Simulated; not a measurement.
C₂H₆BFS

The calculation's input:

```
crystal:
  periodic: [false, false, false]
  atoms:
    - {symbol: B, position_ang: [0.622014, -0.216690, 1.012268]}
    - {symbol: C, position_ang: [-0.057489, 0.363815, -0.274097]}
    - {symbol: C, position_ang: [-0.955764, -0.613757, -1.023460]}
    - {symbol: S, position_ang: [1.753595, 0.704101, 2.084882]}
    - {symbol: H, position_ang: [1.711009, 1.842182, 1.374882]}
    - {symbol: F, position_ang: [0.386284, -1.469569, 1.393564]}
    - {symbol: H, position_ang: [0.731705, 0.744282, -0.934869]}
    - {symbol: H, position_ang: [-0.623232, 1.258192, 0.017110]}
    - {symbol: H, position_ang: [-1.400821, -0.149404, -1.906015]}
    - {symbol: H, position_ang: [-0.397537, -1.491762, -1.355146]}
    - {symbol: H, position_ang: [-1.769562, -0.971390, -0.389219]}
basis:
  gaussian: {orbitals: def2-TZVPP}
hamiltonian: {xc: pbe0, dispersion: d4}
output: {orbitals: {seedname: orbitals}}
```

Run with:

```sh
dft run in.yaml --threads 4 --pin off --events-out ev --progress --plain --max-ram 9574MiB
```

The reactant side of a reaction path; geometry: PBE0-D4/def2-TZVP.

These are results of RKS PBE0-D4/def2-TZVPP, not measurements.

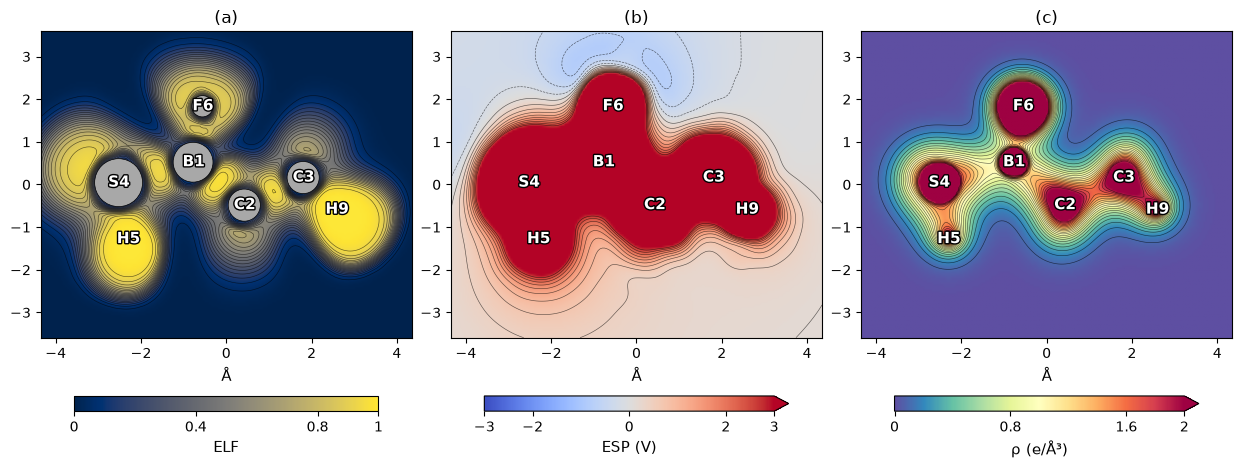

Figure 1. (a) ELF; (b) molecular electrostatic potential; (c) total electron density on the plane of atoms C2, C3 and H9. Grey discs cover the atomic cores in the ELF map.

> Read the bonding off the picture.

The section cuts through B, C, S, H and F sites.
B–F (1.33 Å): ρ is about 2.2 e/Å³ halfway; the ELF peaks at about 0.85 between the atoms (a shared but strongly polarised pair).
C–C (1.52 Å): the density is about 1.6 e/Å³ at the midpoint; the ELF peaks at about 0.95 between the atoms; a covalent bond.
C–B (1.57 Å): ρ at the midpoint is about 1.5 e/Å³; the ELF peaks at about 1 between the atoms: a covalent bond.
B–S (1.81 Å): the density is about 1.2 e/Å³ at the midpoint; the ELF peaks at about 0.95 between the atoms: localised, covalent bonding.
C–H (1.09 Å): the density is about 2 e/Å³ at the midpoint; the ELF climbs to about 1 towards the hydrogen, as it does in any bond to H; an ordinary covalent bond to hydrogen.
The ELF also peaks beside S4 and F6, away from the bonds: lone-pair regions.
In this plane, outside the dense part of the molecule, the potential is most negative (−0.8 V) near F6.

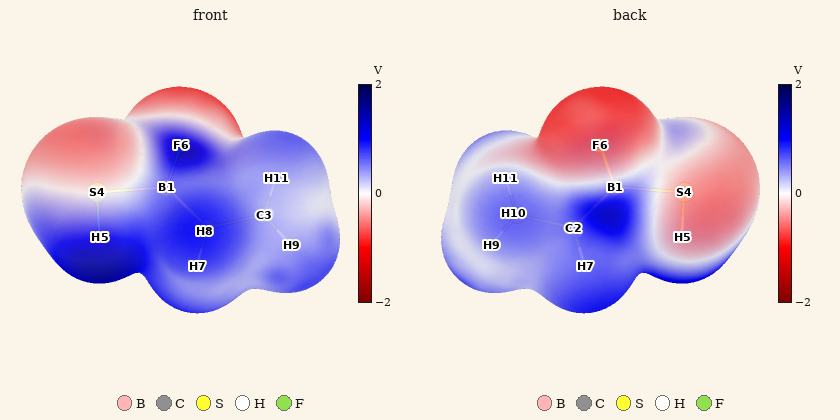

Figure 2. The electrostatic potential painted on the density surface at 0.002 e/bohr³, seen from the front and from behind; red is negative and blue positive.

> Where is the surface potential most negative and most positive?

The most negative region (about −0.8 V) lies over F6, the most positive (about +1.5 V) over H5.

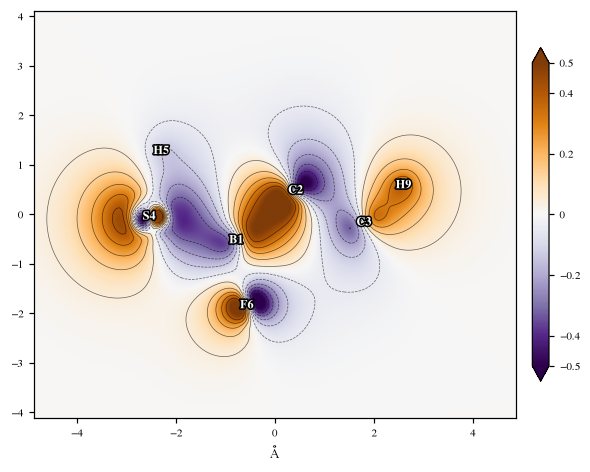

Figure 3. The HOMO−1 on the plane of atoms B1, S4 and H5 (values in Å⁻³ᐟ²; the overall sign is arbitrary).

> What is the character of this orbital?

By Hirshfeld shares it lies mainly on S4 (about 35 %), C2 (about 20 %), B1 (about 15 %), C3 (about 10 %) and F6 (about 10 %). Its energy is −8.68 eV.

Cost: the PBE0-D4/def2-TZVPP run behind this (11 atoms in its input) took 2.5 s of wall time on 4 threads of Arm Neoverse V2. The host was shared, and the program was a development build.
